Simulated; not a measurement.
## Single-point calculation of Ta₂Pb

Ta₂Pb (P4₂/nmc, 6 atoms in the cell), computed with DFT PBE, scalar-relativistic, plane waves, PAW, no spin polarisation.

The structure was made by swapping elements on the sites of another compound; it need not be a known phase. It belongs to a series of runs on one base structure; here: tetragonal zirconia type (P4_2/nmc, No. 137). Figures and captions count atoms from 1; the log counts them from 0 in places.

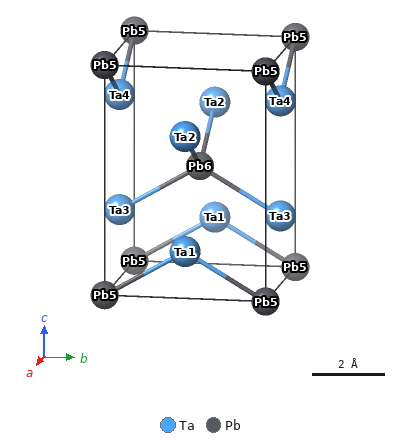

*The input geometry (ball-and-stick view of the cell of the calculation, seen slightly off an axis; atoms are numbered from 1 in the order of the input).*

Near neighbours in the crystal (not all of them lie inside the picture): Ta has 2 Pb at 2.65 Å; Pb has 4 Ta at 2.65 Å.

Input:
```yaml
crystal:
  lattice:
    - [4.5673317766, 0.0, 0.0]
    - [0.0, 4.5673317766, 0.0]
    - [0.0, 0.0, 6.5751999687]
  atoms:
    - { symbol: Ta, position: [0.0, 0.5, 0.203] }
    - { symbol: Ta, position: [0.0, 0.5, 0.703] }
    - { symbol: Ta, position: [0.5, 0.0, 0.297] }
    - { symbol: Ta, position: [0.5, 0.0, 0.797] }
    - { symbol: Pb, position: [0.0, 0.0, 0.0] }
    - { symbol: Pb, position: [0.5, 0.5, 0.5] }
basis:
  ecutwfc: 420
kpoints:
  mp_grid: { grid: [4, 4, 4] }
hamiltonian:
  xc: pbe
scf:
  occupations: { method: gaussian, width: 0.1 }
  lower_state_search: "off"
output:
  forces: true
  stress: true
  eigenvalues: true
```

Machine: 1 thread of Arm Neoverse V2, 24 GiB of memory available, shared host.

Run as:
```bash
dft run input.yaml --threads 1 --pin off --max-ram 2560MiB --backend cpu --events-out ev --progress --plain --runs-dir out
```

Log:
```
Engine: dft, aarch64-unknown-linux-gnu
Pseudopotentials: kind: paw
Pseudopotential: Ta, paw, valence charge 13, recommended cutoff 420 eV (normal), Ta.paw
Pseudopotential: Pb, paw, valence charge 14, recommended cutoff 420 eV (normal), Pb.paw
Functional definition: PBE
  parameter kappa = 0.804
  parameter beta = 0.06672455060314922
  exchange = pbe_x(kappa = kappa, mu = beta*pi^2/3)
  correlation = pbe_c(beta = beta)
Crystal: 6 atoms, lattice volume = 137.162 Å³
Basis set: ecut = 420 eV, 2693 PW (Γ), exchange–correlation on 64×64×90 points (8 copies of the dense FFT grid, shifted against one another)
Bands: 48, of which v1, the nominal top of the filled ones, is band 40 counted from 1 (39 counted from 0)
Symmetry: 16 space group operations
Space group: P42/nmc (ITA 137), of the structure as read, at distance tolerance 5.2e-5 Å
k-points: 18 of 64
Non-local potential: Ta, projectors of the file, l = 0: 3, l = 1: 2, l = 2: 2, l = 3: 1
Non-local potential: Pb, projectors of the file, l = 0: 2, l = 1: 2, l = 2: 2, l = 3: 2
PAW form: soft (Blöchl's): semilocal exchange-correlation on the pseudo side does not see the compensation charge
PAW one-centre angular grid: Ta, 590 points (default); XC on 64 Gauss nodes
PAW one-centre angular grid: Pb, 590 points (default); XC on 64 Gauss nodes
Initial density: superposition of atomic densities (neutral atoms: chi_scale 0, normalization atom), corrected by the library's trained network
Initial wavefunctions: pseudopotential atomic-orbital guess
Functional: x = pbe(κ = 0.804, μ = 0.2195149727645171), c = pbe(β = 0.06672455060314922)
SCF iter   1: F=—  HF=-63532.682899 eV  |F-HF|=—  |Δ(HF+E_count)|=         —  Δρ=6.20e-3  dr2=4.16e-2  ethr=1.77e-3  ⟨swp⟩=6.8  Hψ=3735  notcnv=0
preconditioner: auto → Kerker (q_TF=auto, 2.494 Å⁻¹)  [metal: Δε(μ)=0.034 eV  Ē_g=10.184 eV  σ=0.100 eV  W_gap=0.19  n_scr=36 (ndim 8)  ℏωp=22.0 eV  f_vac=0.000  D(μ)=4.89/eV (n_scr^D=36)]
SCF iter   2: F=—  HF=-63532.678070 eV  |F-HF|=—  |Δ(HF+E_count)|=   4.83e-3  Δρ=3.70e-3  dr2=1.61e-2  ethr=5.20e-5  ⟨swp⟩=2.0  Hψ=1210  notcnv=0  defer=5
SCF iter   3: F=—  HF=-63532.675205 eV  |F-HF|=—  |Δ(HF+E_count)|=   2.86e-3  Δρ=4.90e-4  dr2=4.57e-4  ethr=2.01e-5  ⟨swp⟩=2.1  Hψ=1121  notcnv=0  defer=5
SCF iter   4: F=—  HF=-63532.675176 eV  |F-HF|=—  |Δ(HF+E_count)|=   2.88e-5  Δρ=1.49e-4  dr2=6.94e-5  ethr=5.71e-7  ⟨swp⟩=2.2  Hψ=1205  notcnv=0  defer=5
SCF iter   5: F=—  HF=-63532.675219 eV  |F-HF|=—  |Δ(HF+E_count)|=   4.35e-5  Δρ=5.33e-5  dr2=6.97e-6  ethr=8.67e-8  ⟨swp⟩=2.0  Hψ=1017  notcnv=0  defer=5
SCF iter   6: F=—  HF=-63532.675219 eV  |F-HF|=—  |Δ(HF+E_count)|=   2.85e-7  Δρ=1.21e-5  dr2=2.41e-7  ethr=8.72e-9  ⟨swp⟩=2.0  Hψ=1059  notcnv=0  defer=5
SCF iter   7: F=-63532.675219 eV  HF=-63532.675219 eV  |F-HF|=4.18e-9  |Δ(HF+E_count)|=   8.90e-8  Δρ=3.05e-6  dr2=9.66e-9  ethr=1.25e-10  ⟨swp⟩=11.8  Hψ=4107  notcnv=0
SCF 1 converged in 7 iterations: F = -63532.675219 eV  dr2 = 9.66e-9
  greatest PAW one-centre occupation: 0.999 electrons in one spin orbital (limit 2), on the Ta atom at site 3 (counted from 0), in its partial waves of l = 0
```

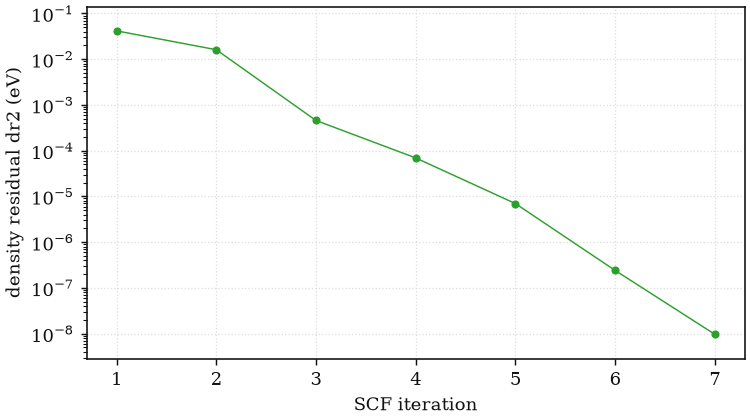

*Convergence of the self-consistent field: density residual dr2 against the SCF iteration.*

The residual falls at every step.

```
SCF converged after 7 iterations
Free energy (F): -63532.675219 eV
Harris-Foulkes:  -63532.675219 eV  (|F-HF|=4.18e-9)
Internal energy: -63532.650743 eV  (E = F + TS)
E sigma→0 (E₀):  -63532.662981 eV
Entropy (-TS):   -0.024476 eV (-4.079 meV/atom)
Fermi energy:    14.917211 eV
--- Per-component energies (eV) ---
  E_band       = -633.028271
  E_kinetic    = 2054.061600
  E_local      = -4981.291226  (includes V_loc(G=0)·N_el)
  E_nonlocal   = 757.445763
  E_hartree    = 1877.669199
  E_xc         = -1310.595986
  E_vxc        = -1076.023738  (∫ρ·V_xc dr)
  E_paw        = -54410.102117  (= ΣΔE_a)
  E_vpaw       = -1142.557528  (= ΣTr[D̂ρ^β])
  E_aug_tail   = 0.000707  (compensation charges beyond the density's cutoff)
  E_ewald      = -7519.838683
  E_smearing   = -0.024476  (= −TS)
  E_closure    = -0.000000  (closes the sum)
  Σ components = -63532.675219   (vs F -63532.675219, Δ=0.00e0)
--- Forces (eV/Å), atoms counted from 1 ---
  atom   1  Ta     0.00000000     0.00000000     2.66824310
  atom   2  Ta     0.00000000     0.00000000     2.66824310
  atom   3  Ta     0.00000000     0.00000000    -2.66824310
  atom   4  Ta     0.00000000     0.00000000    -2.66824310
  atom   5  Pb     0.00000000     0.00000000    -0.00000000
  atom   6  Pb     0.00000000     0.00000000     0.00000000
  max |Σ_I F_I| component: 4.44e-16 eV/Å
--- Stress (GPa, compression-positive) ---
        8.532924       0.000000       0.000000
        0.000000       8.532924       0.000000
        0.000000       0.000000      -1.474520
  P = ⅓ Tr σ = 5.1971 GPa (51.971 kbar)
--- Band table (eV; the first three rows and the last of 18) ---
  k-point 0: bands = ["-53.4973", "-53.4889", "-53.4814", "-53.4740", "-20.1334", "-20.0960", "-20.0959", "-20.0959", "-20.0725", "-20.0725", "-19.9147", "-19.9147", "-19.9084", "-19.8978", "-19.8978", "-19.8930", "-2.4400", "-2.3656", "-2.2936", "-2.2936", "-2.2782", "-2.2782", "-2.2344", "-2.2005", "-2.1868", "-2.1856", "3.6042", "5.1969", "9.1932", "11.2354", "11.3715", "11.3715", "12.8640", "12.8788", "12.9544", "12.9544", "13.1657", "13.2779", "13.4520", "14.6945", "15.4460", "15.4460", "16.3427", "16.3427", "16.7377", "16.7377", "17.1930", "18.1656"]
  k-point 1: bands = ["-53.4961", "-53.4901", "-53.4803", "-53.4751", "-20.1013", "-20.0935", "-20.0935", "-20.0750", "-20.0750", "-20.0665", "-19.9425", "-19.9227", "-19.9136", "-19.9136", "-19.8989", "-19.8989", "-2.4284", "-2.3757", "-2.2918", "-2.2918", "-2.2803", "-2.2803", "-2.2294", "-2.2055", "-2.1863", "-2.1855", "3.7985", "4.9083", "9.4276", "10.7977", "11.5653", "11.5653", "12.7022", "12.7022", "13.1268", "13.1337", "13.2038", "13.4059", "13.6038", "15.2357", "15.2357", "15.3418", "16.2913", "16.2913", "16.7738", "17.0552", "17.1738", "17.1738"]
  k-point 2: bands = ["-53.4931", "-53.4931", "-53.4777", "-53.4777", "-20.0902", "-20.0902", "-20.0783", "-20.0783", "-20.0228", "-20.0228", "-19.9948", "-19.9948", "-19.9123", "-19.9123", "-19.9002", "-19.9002", "-2.4013", "-2.4013", "-2.2888", "-2.2888", "-2.2835", "-2.2835", "-2.2174", "-2.2174", "-2.1856", "-2.1856", "4.3096", "4.3096", "10.0281", "10.0281", "12.0109", "12.0109", "12.1778", "12.1778", "13.3009", "13.3009", "13.4128", "13.4128", "14.8001", "14.8001", "15.5095", "15.5095", "15.6159", "15.6159", "16.4152", "16.4152", "17.9400", "17.9400"]
  k-point 17: bands = ["-53.4852", "-53.4852", "-53.4852", "-53.4852", "-20.1153", "-20.1153", "-20.1060", "-20.1060", "-20.0039", "-20.0039", "-20.0039", "-20.0039", "-19.8923", "-19.8923", "-19.8883", "-19.8883", "-2.3723", "-2.3723", "-2.3643", "-2.3643", "-2.3643", "-2.3643", "-2.2126", "-2.2126", "-2.1791", "-2.1791", "5.4087", "5.4087", "10.3448", "10.3448", "10.3448", "10.3448", "12.8084", "12.8084", "13.2348", "13.2348", "14.1668", "14.1668", "14.1668", "14.1668", "15.2674", "15.2674", "15.5331", "15.5331", "15.5331", "15.5331", "16.7347", "16.7347"]
```

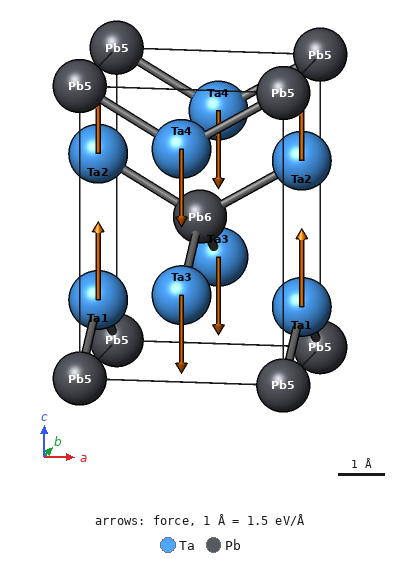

*Forces on the atoms as orange arrows (ball-and-stick view of the cell of the calculation, seen slightly off an axis; atoms are numbered from 1 in the order of the input).*

The largest act on all 4 Ta atoms (2.67 eV/Å). The geometry is not a stationary point of this energy.

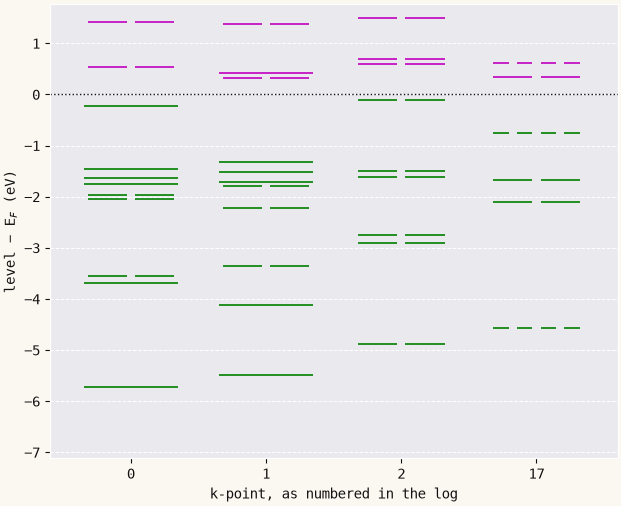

*Kohn–Sham levels near the Fermi level (dotted) at the few k-points that the log prints; levels within 0.02 eV of each other stand side by side.*

The system is metallic on the full mesh.

Summary:

| quantity | value |
| --- | --- |
| outcome | converged |
| space group (tolerance 0.01 Å) | P4₂/nmc (137) |
| electrons treated | 80 |
| free energy | −63532.6752 eV |
| Fermi energy | 14.917 eV |
| gap on the k-point mesh | none (metallic) |
| pressure | 5.20 GPa |
| largest force (length of the vector) | 2.668 eV/Å |
| wall time | 6.3 s |
| peak memory | 0.41 GiB |

Remarks:

Spin–orbit coupling is left out, which matters for Pb and Ta.
